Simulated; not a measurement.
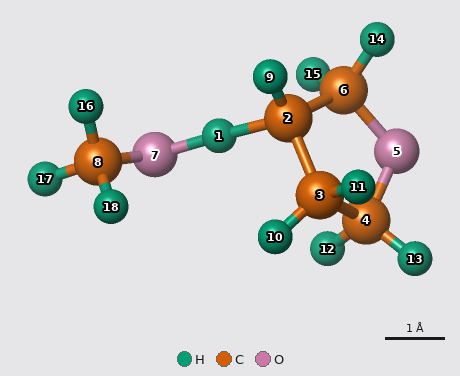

This is the input geometry for a constrained relaxation of C₅H₁₁O₂ (multiplicity 2). Style: ball-and-stick. Shown at a tilt.

The reaction that was planned forms H1–O7 and breaks H1–C2 (atoms numbered from 1 in input order).

Computed with UKS PBE0-D4/def2-SVP.

Input file:
```yaml
crystal:
  periodic: [false, false, false]
  atoms:
    - {symbol: H, position_ang: [-0.523200, 0.752200, 0.017700]}
    - {symbol: C, position_ang: [0.551200, 0.147800, 0.667700]}
    - {symbol: C, position_ang: [0.472700, -1.308200, 0.292700]}
    - {symbol: C, position_ang: [1.270200, -1.316400, -1.013700]}
    - {symbol: O, position_ang: [2.290800, -0.352000, -0.838900]}
    - {symbol: C, position_ang: [1.796000, 0.675000, -0.000600]}
    - {symbol: O, position_ang: [-1.551000, 1.245900, -0.552900]}
    - {symbol: C, position_ang: [-2.665700, 1.061100, 0.220600]}
    - {symbol: H, position_ang: [0.390200, 0.420600, 1.702100]}
    - {symbol: H, position_ang: [-0.543600, -1.672700, 0.162000]}
    - {symbol: H, position_ang: [0.963800, -1.924600, 1.052500]}
    - {symbol: H, position_ang: [0.619900, -1.028800, -1.851400]}
    - {symbol: H, position_ang: [1.752100, -2.268700, -1.238100]}
    - {symbol: H, position_ang: [2.583700, 0.924200, 0.723500]}
    - {symbol: H, position_ang: [1.591000, 1.577600, -0.593800]}
    - {symbol: H, position_ang: [-2.603100, 1.584700, 1.186600]}
    - {symbol: H, position_ang: [-3.509100, 1.484500, -0.337500]}
    - {symbol: H, position_ang: [-2.886000, -0.002300, 0.401400]}
basis:
  gaussian: {orbitals: def2-SVP}
magnetization: {spin_polarized: true, initial_magnetization: 1}
hamiltonian: {xc: pbe0, dispersion: d4}
relax: {f_tol: 0.08, max_steps: 120, escape_saddle: false, constraints: [{distance: [0, 6]}, {distance: [0, 1]}]}
```

> Where does the constrained relaxation end?

The optimiser took 3 steps. The largest moves after the best rigid fit, 0.078 Å, are those of O7 and H13. By element the largest moves are O 0.078 Å, H 0.076 Å, C 0.064 Å. Near-neighbour distances that change, for instance: C2–H9 1.082 → 1.099 Å, C3–H10 1.088 → 1.102 Å, C3–H11 1.095 → 1.106 Å, O7–C8 1.369 → 1.381 Å. Among the angles between lasting bonds that change: H1–O7–C8 110.6° → 107.0°. The run took about 10 s of wall time on a shared GPU.

The structure at the end:

```xyz
18

H    -0.5033    0.7688   -0.0024
C     0.5482    0.1554    0.6761
C     0.4636   -1.2998    0.2972
C     1.2338   -1.2941   -1.0193
O     2.2705   -0.3582   -0.8279
C     1.8053    0.6749    0.0117
O    -1.5205    1.2250   -0.6210
C    -2.6124    1.0315    0.2018
H     0.3431    0.4515    1.7147
H    -0.5696   -1.6722    0.2066
H     0.9802   -1.9219    1.0522
H     0.5638   -0.9874   -1.8481
H     1.6867   -2.2636   -1.2773
H     2.5928    0.9188    0.7495
H     1.6064    1.6005   -0.5656
H    -2.5581    1.5760    1.1679
H    -3.4958    1.4301   -0.3358
H    -2.8349   -0.0350    0.4196
```

After the run, drawn alike:

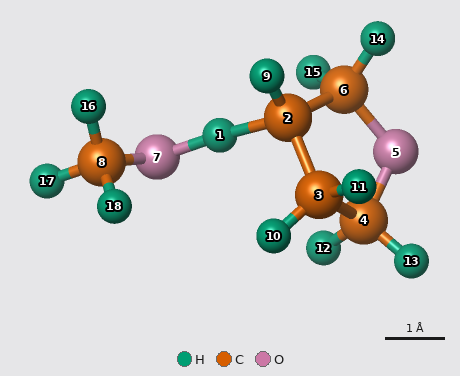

Hardware: one NVIDIA H100 GPU, with 4 threads (processor not recorded). The GPU was shared with other jobs. The program was a development build.
